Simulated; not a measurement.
## B on Cu(110): change of the work function

Aim: the work function of Cu(110) at several coverages of B (hollow site), and the dipole that each adsorbate carries.

Calculated with an electronic-structure code; plane-wave DFT, PBE, built-in PAW.

**1. The starting structure**

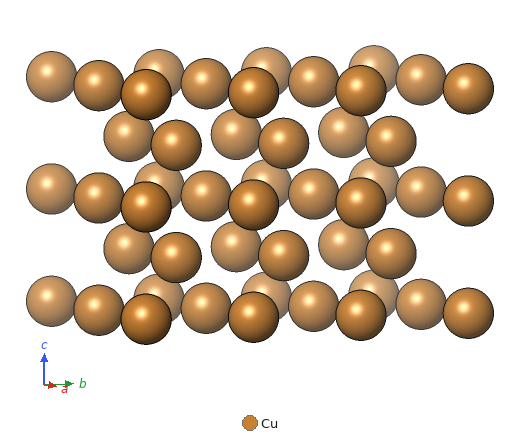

The cell as given, from the side, with the c axis up (copper orange). 2×3×1 cells are drawn. Some periodic images of atoms are drawn too.

The cell holds 5 atoms: 5 Cu. Its edges and angles: a = 3.610 Å, b = 2.553 Å, c = 23.105 Å, α = 90.0°, β = 90.0°, γ = 90.0°. Vacuum lies along c.

Coordinates:

```cif
data_structure
_symmetry_space_group_name_H-M 'P 1'
_symmetry_Int_Tables_number 1
_cell_length_a 3.6100
_cell_length_b 2.5527
_cell_length_c 23.1053
_cell_angle_alpha 90.000
_cell_angle_beta 90.000
_cell_angle_gamma 90.000
_cell_volume 212.92
loop_
_atom_site_label
_atom_site_type_symbol
_atom_site_fract_x
_atom_site_fract_y
_atom_site_fract_z
_atom_site_occupancy
Cu1 Cu 0.00000 0.00000 0.38952 1
Cu2 Cu 0.50000 0.50000 0.44476 1
Cu3 Cu 0.00000 0.00000 0.50000 1
Cu4 Cu 0.50000 0.50000 0.55524 1
Cu5 Cu 0.00000 0.00000 0.61048 1
```

**2. The clean slab**

The bare slab comes first, as the zero from which every change is counted. The two lowest layers are held at bulk places and the upper ones relax. The dipole correction removes the false field that a one-sided slab makes across the periodic vacuum, so each face gets a flat vacuum level of its own.

Contents of input.yaml:

```yaml
crystal:
  lattice:
    - [3.61, 0.0, 0.0]
    - [0.0, 2.5526554801, 0.0]
    - [0.0, 0.0, 23.1053109602]
  atoms:
    - { symbol: Cu, position: [0.0, 0.0, 0.3895208342] }
    - { symbol: Cu, position: [0.5, 0.5, 0.4447604171] }
    - { symbol: Cu, position: [0.0, 0.0, 0.5] }
    - { symbol: Cu, position: [0.5, 0.5, 0.5552395829] }
    - { symbol: Cu, position: [0.0, 0.0, 0.6104791658] }
kpoints:
  mp_grid: { grid: [8, 12, 1] }
hamiltonian:
  xc: pbe
scf:
  occupations: { method: fermi_dirac, width: 0.1 }
  convergence: { dr2_threshold: 1.0e-08 }
efield:
  axis: 3
  dipole_correction: true
  ramp_position: 0.97
  ramp_width: 0.06
relax:
  f_tol: 0.02
  max_steps: 60
  constraints: [{ sites: [0, 1] }]
output:
  write_potential: true
  write_density: true
  volumetric_format: npy
```

On the command line:

```bash
$ dft run input.yaml --threads 4 --pin off --max-ram 12288MiB --backend cpu --events-out ev --progress --plain --runs-dir out
```

Numbers of over 12 decimals in the logs are rounded to 6 here.

What it wrote:

```text
Engine: dft, aarch64-unknown-linux-gnu
Pseudopotentials: kind: paw
Pseudopotential: Cu, paw, valence charge 19, recommended cutoff 420 eV (normal), Cu.paw
Functional definition: PBE
  parameter kappa = 0.804
  parameter beta = 0.066725
  exchange = pbe_x(kappa = kappa, mu = beta*pi^2/3)
  correlation = pbe_c(beta = beta)
Crystal: 5 atoms, lattice volume = 212.917 Å³
Basis set: ecut = 420 eV, 4169 PW (Γ), exchange–correlation on 50×36×320 points (8 copies of the dense FFT grid, shifted against one another)
Bands: 57, of which v1, the nominal top of the filled ones, is band 48 counted from 1 (47 counted from 0)
Symmetry: 4 space group operations
k-points: 35 of 96
Non-local potential: Cu, projectors of the file, l = 0: 3, l = 1: 2, l = 2: 3, l = 3: 1
PAW form: soft (Blöchl's): semilocal exchange-correlation on the pseudo side does not see the compensation charge
PAW one-centre angular grid: Cu, 590 points (default); XC on 64 Gauss nodes
Initial density: superposition of atomic densities (neutral atoms: chi_scale 0, normalization atom), corrected by the library's trained network
Initial wavefunctions: pseudopotential atomic-orbital guess
Functional: x = pbe(κ = 0.804, μ = 0.219515), c = pbe(β = 0.066725)
SCF iter   1: F=—  HF=-33124.037434 eV  |F-HF|=—  |Δ(HF+E_count)|=         —  Δρ=1.82e-3  dr2=2.63e-2  ethr=1.77e-3  p=0.000 e·Å  D=5.34e-14 V/Å  ΔV_dip=-0.00 eV  dr2_dipole=5.91e-9  V_vac-E_F(+/−)=4.25/4.25 eV  ⟨swp⟩=8.6  Hψ=8681  notcnv=0  defer=23
efield: sawtooth ramp at fractional position 0.9700 (set: `efield.ramp_position`, or a place that a band, a saddle search or an elastic batch's reference lends), width 0.0600; the density the first Hamiltonian is built on has a dipole p = 0.000 e·Å; the dipole correction subtracts the counter field D = 5.34e-14 V/Å, which shifts the + side's vacuum level by -0.00 eV against the − side's; the planar-averaged density in the ramp window peaks in size at 5.8e-6 e/Å³
preconditioner: auto → LDOS  [metal: Δε(μ)=0.017 eV  Ē_g=7.516 eV  σ=0.100 eV  W_gap=0.04  n_scr=38 (ndim 8)  ℏωp=18.9 eV  f_vac=0.661  D(μ)=2.06/eV (n_scr^D=8)  β→1.0]
SCF iter   2: F=—  HF=-33124.049891 eV  |F-HF|=—  |Δ(HF+E_count)|=   1.25e-2  Δρ=4.44e-3  dr2=2.76e-2  ethr=2.77e-5  p=0.000 e·Å  D=2.59e-5 V/Å  ΔV_dip=-0.00 eV  dr2_dipole=2.93e-8  V_vac-E_F(+/−)=4.33/4.34 eV  ⟨swp⟩=2.6  Hψ=4282  notcnv=0  defer=66
SCF iter   3: F=—  HF=-33124.047902 eV  |F-HF|=—  |Δ(HF+E_count)|=   1.99e-3  Δρ=3.60e-3  dr2=1.50e-2  ethr=2.77e-5  p=-0.000 e·Å  D=-9.72e-6 V/Å  ΔV_dip=0.00 eV  dr2_dipole=2.58e-9  V_vac-E_F(+/−)=4.33/4.33 eV  ⟨swp⟩=2.0  Hψ=3841  notcnv=0  defer=66
SCF iter   4: F=—  HF=-33124.044301 eV  |F-HF|=—  |Δ(HF+E_count)|=   3.60e-3  Δρ=4.61e-4  dr2=2.81e-4  ethr=1.58e-5  p=-0.000 e·Å  D=-3.52e-6 V/Å  ΔV_dip=0.00 eV  dr2_dipole=5.91e-10  V_vac-E_F(+/−)=4.30/4.30 eV  ⟨swp⟩=2.0  Hψ=2892  notcnv=0  defer=66
SCF iter   5: F=—  HF=-33124.044289 eV  |F-HF|=—  |Δ(HF+E_count)|=   1.29e-5  Δρ=3.59e-4  dr2=1.81e-4  ethr=2.96e-7  p=-0.000 e·Å  D=-1.40e-7 V/Å  ΔV_dip=0.00 eV  dr2_dipole=5.71e-10  V_vac-E_F(+/−)=4.30/4.30 eV  ⟨swp⟩=2.9  Hψ=4118  notcnv=0  defer=62
SCF iter   6: F=—  HF=-33124.044269 eV  |F-HF|=—  |Δ(HF+E_count)|=   1.97e-5  Δρ=1.08e-4  dr2=1.67e-5  ethr=1.91e-7  p=0.000 e·Å  D=2.63e-8 V/Å  ΔV_dip=-0.00 eV  dr2_dipole=1.92e-10  V_vac-E_F(+/−)=4.30/4.30 eV  ⟨swp⟩=2.0  Hψ=2619  notcnv=0  defer=62
SCF iter   7: F=—  HF=-33124.044270 eV  |F-HF|=—  |Δ(HF+E_count)|=   9.84e-7  Δρ=6.33e-5  dr2=5.88e-6  ethr=1.76e-8  p=0.000 e·Å  D=2.54e-7 V/Å  ΔV_dip=-0.00 eV  dr2_dipole=8.34e-11  V_vac-E_F(+/−)=4.30/4.30 eV  ⟨swp⟩=2.0  Hψ=2852  notcnv=0  defer=62
SCF iter   8: F=—  HF=-33124.044208 eV  |F-HF|=—  |Δ(HF+E_count)|=   6.13e-5  Δρ=2.08e-5  dr2=6.14e-7  ethr=6.19e-9  p=-0.000 e·Å  D=-7.44e-8 V/Å  ΔV_dip=0.00 eV  dr2_dipole=4.70e-11  V_vac-E_F(+/−)=4.30/4.30 eV  ⟨swp⟩=2.0  Hψ=2698  notcnv=0  defer=61
SCF iter   9: F=—  HF=-33124.044209 eV  |F-HF|=—  |Δ(HF+E_count)|=   8.03e-7  Δρ=6.78e-6  dr2=6.55e-8  ethr=6.47e-10  p=0.000 e·Å  D=2.56e-7 V/Å  ΔV_dip=-0.00 eV  dr2_dipole=3.86e-13  V_vac-E_F(+/−)=4.30/4.30 eV  ⟨swp⟩=2.0  Hψ=2905  notcnv=0  defer=60
SCF iter  10: F=-33124.044209 eV  HF=-33124.044209 eV  |F-HF|=2.41e-8  |Δ(HF+E_count)|=   2.21e-7  Δρ=1.92e-6  dr2=5.90e-9  ethr=1.05e-11  p=-0.000 e·Å  D=-2.01e-7 V/Å  ΔV_dip=0.00 eV  dr2_dipole=4.73e-14  V_vac-E_F(+/−)=4.30/4.30 eV  ⟨swp⟩=7.6  Hψ=13797  notcnv=0
SCF 1 converged in 10 iterations: F = -33124.044209 eV  dr2 = 5.90e-9
  greatest PAW one-centre occupation: 1.000 electrons in one spin orbital (limit 2), on the Cu atom at site 0 (counted from 0), in its partial waves of l = 0
relax step   1: F+E_penalty+E_count = -33124.04420945 eV  Δ(F+E_penalty+E_count) = +0.000e0 eV  max|allowed force component| = 4.112e-1 eV/Å  Δτ_max = 0.0000 Å  (10 SCF iters, accepted)
Initial density: handed on by an earlier stage of this run
Initial wavefunctions: those handed on with the density
iter 1 solved again at ethr=2.52e-6 eV; its pass at ethr=3.10e-3 eV (dr2=2.39e-3 eV) is discarded
SCF iter   1: F=—  HF=-33124.056752 eV  |F-HF|=—  |Δ(HF+E_count)|=         —  Δρ=1.52e-3  dr2=2.38e-3  ethr=2.52e-6  p=-0.000 e·Å  D=-7.08e-7 V/Å  ΔV_dip=0.00 eV  dr2_dipole=1.28e-5  V_vac-E_F(+/−)=4.30/4.30 eV  ⟨swp⟩=2.6  Hψ=6273  notcnv=0  defer=68
efield: sawtooth ramp at fractional position 0.9700 (set: `efield.ramp_position`, or a place that a band, a saddle search or an elastic batch's reference lends), width 0.0600; the density the first Hamiltonian is built on has a dipole p = -0.000 e·Å; the dipole correction subtracts the counter field D = -7.08e-7 V/Å, which shifts the + side's vacuum level by +0.00 eV against the − side's; the planar-averaged density in the ramp window peaks in size at 8.1e-6 e/Å³
preconditioner: auto → LDOS  [metal: Δε(μ)=0.044 eV  Ē_g=7.594 eV  σ=0.100 eV  W_gap=0.11  n_scr=38 (ndim 8)  ℏωp=18.9 eV  f_vac=0.661  D(μ)=2.01/eV (n_scr^D=8)  β→1.0]
SCF iter   2: F=—  HF=-33124.057103 eV  |F-HF|=—  |Δ(HF+E_count)|=   3.51e-4  Δρ=2.07e-3  dr2=5.53e-3  ethr=2.50e-6  p=-0.003 e·Å  D=-2.37e-3 V/Å  ΔV_dip=0.05 eV  dr2_dipole=7.98e-5  V_vac-E_F(+/−)=4.35/4.30 eV  ⟨swp⟩=2.1  Hψ=3639  notcnv=0  defer=68  recentre
SCF iter   3: F=—  HF=-33124.056214 eV  |F-HF|=—  |Δ(HF+E_count)|=   8.89e-4  Δρ=1.02e-3  dr2=1.26e-3  ethr=2.50e-6  p=-0.000 e·Å  D=-2.14e-4 V/Å  ΔV_dip=0.00 eV  dr2_dipole=1.25e-6  V_vac-E_F(+/−)=4.30/4.30 eV  ⟨swp⟩=2.0  Hψ=3609  notcnv=0  defer=68
[...]
SCF iter   9: F=—  HF=-33124.055881 eV  |F-HF|=—  |Δ(HF+E_count)|=   4.83e-8  Δρ=3.06e-6  dr2=2.20e-8  ethr=8.12e-11  p=-0.001 e·Å  D=-5.33e-4 V/Å  ΔV_dip=0.01 eV  dr2_dipole=2.36e-9  V_vac-E_F(+/−)=4.31/4.30 eV  ⟨swp⟩=2.0  Hψ=2867  notcnv=0  defer=68
SCF iter  10: F=-33124.055881 eV  HF=-33124.055881 eV  |F-HF|=5.48e-9  |Δ(HF+E_count)|=   2.07e-9  Δρ=1.29e-6  dr2=5.27e-9  ethr=1.05e-11  p=-0.001 e·Å  D=-5.33e-4 V/Å  ΔV_dip=0.01 eV  dr2_dipole=9.30e-10  V_vac-E_F(+/−)=4.31/4.30 eV  ⟨swp⟩=8.7  Hψ=12278  notcnv=0
SCF 2 converged in 10 iterations: F = -33124.055881 eV  dr2 = 5.27e-9
relax step   2: F+E_penalty+E_count = -33124.05588087 eV  Δ(F+E_penalty+E_count) = -1.167e-2 eV  max|allowed force component| = 2.805e-1 eV/Å  Δτ_max = 0.0209 Å  (10 SCF iters, accepted)
SCF iter   1: F=—  HF=-33124.068633 eV  |F-HF|=—  |Δ(HF+E_count)|=         —  Δρ=2.95e-3  dr2=8.60e-3  ethr=9.41e-5  p=-0.001 e·Å  D=-5.33e-4 V/Å  ΔV_dip=0.01 eV  dr2_dipole=4.11e-5  V_vac-E_F(+/−)=4.31/4.30 eV  ⟨swp⟩=4.8  Hψ=4732  notcnv=0  defer=67
efield: sawtooth ramp at fractional position 0.9700 (set: `efield.ramp_position`, or a place that a band, a saddle search or an elastic batch's reference lends), width 0.0600; the density the first Hamiltonian is built on has a dipole p = -0.001 e·Å; the dipole correction subtracts the counter field D = -5.33e-4 V/Å, which shifts the + side's vacuum level by +0.01 eV against the − side's; the planar-averaged density in the ramp window peaks in size at 8.9e-6 e/Å³
preconditioner: auto → LDOS  [metal: Δε(μ)=0.051 eV  Ē_g=7.608 eV  σ=0.100 eV  W_gap=0.13  n_scr=38 (ndim 8)  ℏωp=18.9 eV  f_vac=0.663  D(μ)=1.97/eV (n_scr^D=8)  β→1.0]
SCF iter   2: F=—  HF=-33124.069013 eV  |F-HF|=—  |Δ(HF+E_count)|=   3.80e-4  Δρ=3.65e-3  dr2=1.76e-2  ethr=9.05e-6  p=-0.006 e·Å  D=-5.35e-3 V/Å  ΔV_dip=0.12 eV  dr2_dipole=1.39e-4  V_vac-E_F(+/−)=4.42/4.30 eV  ⟨swp⟩=2.4  Hψ=4218  notcnv=0  defer=69
SCF iter   3: F=—  HF=-33124.067462 eV  |F-HF|=—  |Δ(HF+E_count)|=   1.55e-3  Δρ=2.87e-3  dr2=1.03e-2  ethr=9.05e-6  p=-0.001 e·Å  D=-7.34e-4 V/Å  ΔV_dip=0.02 eV  dr2_dipole=4.26e-6  V_vac-E_F(+/−)=4.32/4.30 eV  ⟨swp⟩=2.2  Hψ=3708  notcnv=0  defer=69
SCF iter   4: F=—  HF=-33124.065518 eV  |F-HF|=—  |Δ(HF+E_count)|=   1.94e-3  Δρ=9.84e-4  dr2=1.27e-3  ethr=9.05e-6  p=-0.001 e·Å  D=-9.99e-4 V/Å  ΔV_dip=0.02 eV  dr2_dipole=1.43e-5  V_vac-E_F(+/−)=4.32/4.30 eV  ⟨swp⟩=2.0  Hψ=2678  notcnv=0  defer=69
SCF iter   5: F=—  HF=-33124.065252 eV  |F-HF|=—  |Δ(HF+E_count)|=   2.66e-4  Δρ=3.00e-4  dr2=1.10e-4  ethr=1.34e-6  p=-0.002 e·Å  D=-1.72e-3 V/Å  ΔV_dip=0.04 eV  dr2_dipole=1.33e-6  V_vac-E_F(+/−)=4.34/4.30 eV  ⟨swp⟩=2.0  Hψ=2828  notcnv=0  defer=69
SCF iter   6: F=—  HF=-33124.065235 eV  |F-HF|=—  |Δ(HF+E_count)|=   1.67e-5  Δρ=2.84e-5  dr2=2.45e-6  ethr=1.16e-7  p=-0.002 e·Å  D=-1.91e-3 V/Å  ΔV_dip=0.04 eV  dr2_dipole=5.27e-7  V_vac-E_F(+/−)=4.34/4.30 eV  ⟨swp⟩=2.0  Hψ=3116  notcnv=0  defer=69
SCF iter   7: F=—  HF=-33124.065176 eV  |F-HF|=—  |Δ(HF+E_count)|=   5.93e-5  Δρ=4.93e-5  dr2=4.13e-6  ethr=2.58e-9  p=-0.002 e·Å  D=-1.96e-3 V/Å  ΔV_dip=0.05 eV  dr2_dipole=3.05e-7  V_vac-E_F(+/−)=4.35/4.30 eV  ⟨swp⟩=3.1  Hψ=4057  notcnv=0  defer=68
SCF iter   8: F=—  HF=-33124.065176 eV  |F-HF|=—  |Δ(HF+E_count)|=   6.90e-8  Δρ=2.53e-5  dr2=1.28e-6  ethr=2.58e-9  p=-0.002 e·Å  D=-1.97e-3 V/Å  ΔV_dip=0.05 eV  dr2_dipole=1.10e-7  V_vac-E_F(+/−)=4.35/4.30 eV  ⟨swp⟩=2.0  Hψ=2816  notcnv=0  defer=68
SCF iter   9: F=—  HF=-33124.065176 eV  |F-HF|=—  |Δ(HF+E_count)|=   9.01e-8  Δρ=9.27e-6  dr2=2.02e-7  ethr=1.35e-9  p=-0.002 e·Å  D=-1.98e-3 V/Å  ΔV_dip=0.05 eV  dr2_dipole=1.57e-8  V_vac-E_F(+/−)=4.35/4.30 eV  ⟨swp⟩=2.1  Hψ=2466  notcnv=0  defer=68
SCF iter  10: F=—  HF=-33124.065176 eV  |F-HF|=—  |Δ(HF+E_count)|=   2.73e-8  Δρ=3.05e-6  dr2=2.70e-8  ethr=2.12e-10  p=-0.002 e·Å  D=-1.97e-3 V/Å  ΔV_dip=0.05 eV  dr2_dipole=3.25e-9  V_vac-E_F(+/−)=4.35/4.30 eV  ⟨swp⟩=2.0  Hψ=2753  notcnv=0  defer=68
SCF iter  11: F=-33124.065176 eV  HF=-33124.065176 eV  |F-HF|=4.52e-8  |Δ(HF+E_count)|=   9.03e-8  Δρ=1.20e-6  dr2=3.78e-9  ethr=1.05e-11  p=-0.002 e·Å  D=-1.97e-3 V/Å  ΔV_dip=0.05 eV  dr2_dipole=2.91e-10  V_vac-E_F(+/−)=4.35/4.30 eV  ⟨swp⟩=9.0  Hψ=13186  notcnv=0
SCF 3 converged in 11 iterations: F = -33124.065176 eV  dr2 = 3.78e-9
relax step   3: F+E_penalty+E_count = -33124.06517577 eV  Δ(F+E_penalty+E_count) = -9.295e-3 eV  max|allowed force component| = 5.219e-3 eV/Å  Δτ_max = 0.0400 Å  (11 SCF iters, accepted)
NSCF: frozen V_eff on 35 k-points
the search or the solves at the SCF's close seem to have found levels that the self-consistency loop had missed (the run counts 3). By its estimate they hold under 1e-12 electrons; where the run keeps them, the occupations were computed again with them
WARN: The output density's exchange-correlation potential varies sharply where the density is thin. Do not read a vacuum level from v_tot or v_xc, or from such a field of the output density. On a cell that repeats whose density bears no net charge and no dipole along the vacuum's axis use v_es (v_loc + v_h of the components); under efield.dipole_correction with no amplitude use v_es + v_field, which holds any externa [...]
SCF converged after 11 iterations
Free energy (F): -33124.065176 eV
Harris-Foulkes:  -33124.065176 eV  (|F-HF|=4.52e-8)
Internal energy: -33124.002237 eV  (E = F + TS)
E sigma→0 (E₀):  -33124.033706 eV
Entropy (-TS):   -0.062939 eV (-12.588 meV/atom)
Fermi energy:    1.564038 eV
Dipole field:    D = -0.001993 V/Å  (p = -0.002346 e·Å, saw-weighted, corrected)
Work function:   Φ+ = 4.3459 eV   Φ− = 4.2998 eV
Levels:          The Fermi level and band energies are counted from a zero that moves with the ramp; work functions are not
--- Per-component energies (eV) ---
  E_band       = -3219.265394
  E_kinetic    = 1497.694829
  E_local      = -201451.182222  (includes V_loc(G=0)·N_el)
  E_nonlocal   = 1959.851697
  E_hartree    = 98811.997756
  E_xc         = -443.263429
  E_vxc        = -571.589956  (∫ρ·V_xc dr)
  E_paw        = -8324.516314  (= ΣΔE_a)
  E_vpaw       = -2278.033758  (= ΣTr[D̂ρ^β])
  E_aug_tail   = 0.001382  (compensation charges beyond the density's cutoff)
  E_efield     = 0.000002  (sawtooth field / dipole correction)
  E_vefield    = -0.000040  (∫n·V_field dr)
  E_ewald      = 74825.414063
  E_smearing   = -0.062939  (= −TS)
  E_closure    = 0.000000  (closes the sum)
  Σ components = -33124.065176   (vs F -33124.065176, Δ=0.00e0)
--- Forces (eV/Å), atoms counted from 1 ---
  atom   1  Cu     0.00000000     0.00000000     0.33797123
  atom   2  Cu     0.00000000     0.00000000    -0.34048931
  atom   3  Cu     0.00000000     0.00000000    -0.00521914
  atom   4  Cu     0.00000000     0.00000000     0.00317911
  atom   5  Cu     0.00000000     0.00000000     0.00457216
  max |Σ_I F_I| component: 1.40e-5 eV/Å
--- Band table (eV; the first three rows and the last of 35) ---
  k-point 0: bands = [... 44 lower, 0.0178, 0.0972, 0.1930, 0.3336, 2.0637, 4.2560, 4.5680, 5.7951, ... 5 higher]
  k-point 1: bands = [... 44 lower, -0.0133, 0.0869, 0.1463, 0.4130, 2.2303, 4.5856, 4.7283, 5.9535, ... 5 higher]
  k-point 2: bands = [... 44 lower, -0.0566, -0.0196, 0.1762, 0.6274, 2.7033, 5.1940, 5.4589, 6.4246, ... 5 higher]
  k-point 34: bands = [... 44 lower, 0.2328, 1.7728, 1.9942, 4.1660, 4.6101, 5.5823, 5.7070, 6.3197, ... 5 higher]
--- Relaxed structure (3 steps of the walk, 3 accepted, 0 SCFs on fresh bases) ---
  F+E_penalty+E_count = -33124.06517577 eV   max|allowed force component| = 5.219e-3 eV/Å
  atoms:
    - { symbol: Cu, position: [0.0, 0.0, 0.3895208342] }
    - { symbol: Cu, position: [0.5, 0.5, 0.4447604171] }
    - { symbol: Cu, position: [0.0, 0.0, 0.499852] }
    - { symbol: Cu, position: [0.5, 0.5, 0.557720] }
    - { symbol: Cu, position: [0.0, 0.0, 0.608096] }
```

Elapsed: 28 s, on 4 threads of Arm Neoverse V2, shared host; peak memory 0.7 GiB.

Step by step:

```tsv
step	energy less that of the first step (eV)	largest force component (eV/Å)
1	0.0000	0.4112
2	-0.0117	0.2805
3	-0.0210	0.0052
```

The run keeps the 4 symmetry operations that it works with, so distortions that break them were not tested.

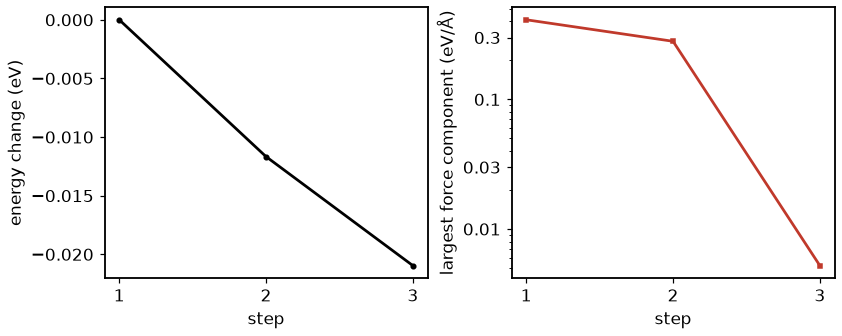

Energy and largest force along the relaxation.

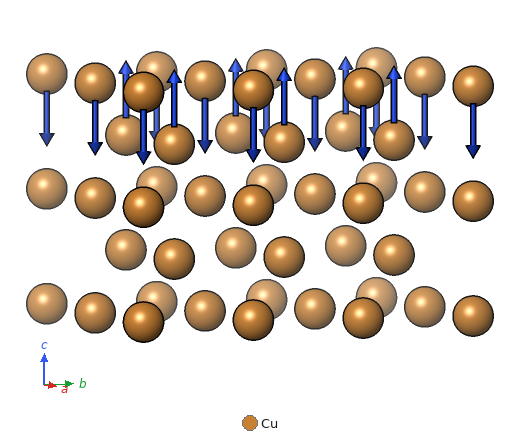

Displacements in the relaxation, exaggerated; the longest in the cell stands for 0.06 Å. 2×3×1 cells are drawn. Some periodic images of atoms are drawn too.

The atoms that moved most (Å):

```tsv
atom	dx	dy	dz	length
Cu4	0.000	0.000	0.057	0.057
Cu5	0.000	0.000	-0.055	0.055
```

The relaxed structure:

```cif
data_structure
_symmetry_space_group_name_H-M 'P 1'
_symmetry_Int_Tables_number 1
_cell_length_a 3.6100
_cell_length_b 2.5527
_cell_length_c 23.1053
_cell_angle_alpha 90.000
_cell_angle_beta 90.000
_cell_angle_gamma 90.000
_cell_volume 212.92
loop_
_atom_site_label
_atom_site_type_symbol
_atom_site_fract_x
_atom_site_fract_y
_atom_site_fract_z
_atom_site_occupancy
Cu1 Cu 0.00000 0.00000 0.38952 1
Cu2 Cu 0.50000 0.50000 0.44476 1
Cu3 Cu 0.00000 0.00000 0.49985 1
Cu4 Cu 0.50000 0.50000 0.55772 1
Cu5 Cu 0.00000 0.00000 0.60810 1
```

Numbers from this step:

```yaml
energy_at_zero_smearing: -33124.0337 eV
work_function_upper_face: 4.346 eV
work_function_lower_face: 4.300 eV
dipole_along_the_normal: -0.002346 e·Å
step_between_the_vacuum_levels: 0.04607 eV
```

Running mean over 1.276 Å of the planar mean; the ramp of the sawtooth is left out. Table of electron's electrostatic potential energy less the Fermi level by z:

```tsv
z (Å)	electron's electrostatic potential energy less the Fermi level (eV)
4	4.30
6	4.28
8	0.903
10	-8.72
12	-8.33
14	-8.38
16	4.08
18	4.34
20	4.35
```

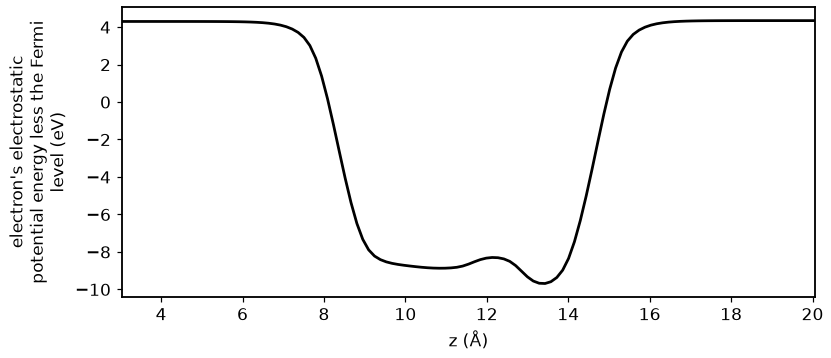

Electron's electrostatic potential energy less the Fermi level, plotted against z.

The relaxation took 3 steps and lowered the energy by 0.021 eV; the largest force on the free atoms ends at 0.0052 eV/Å.

The work function of the upper face is 4.35 eV.

(Part 1 of 5 ends here.)

[Logs are printed without paths, hosts, clocks, repeated set-up lines and the standing remarks that a program may print on its own settings, such as how far it seeks lower states.]

[Hosts, paths, dates, database ids (printed as entryN), source tags and the programs' standing remarks are cut or masked in the printed files.]

[Maps of the electrostatic potential energy from the program leave out the sawtooth potential of an applied field or a dipole correction, so their vacuum need not be flat; planar profiles and work functions include it.]
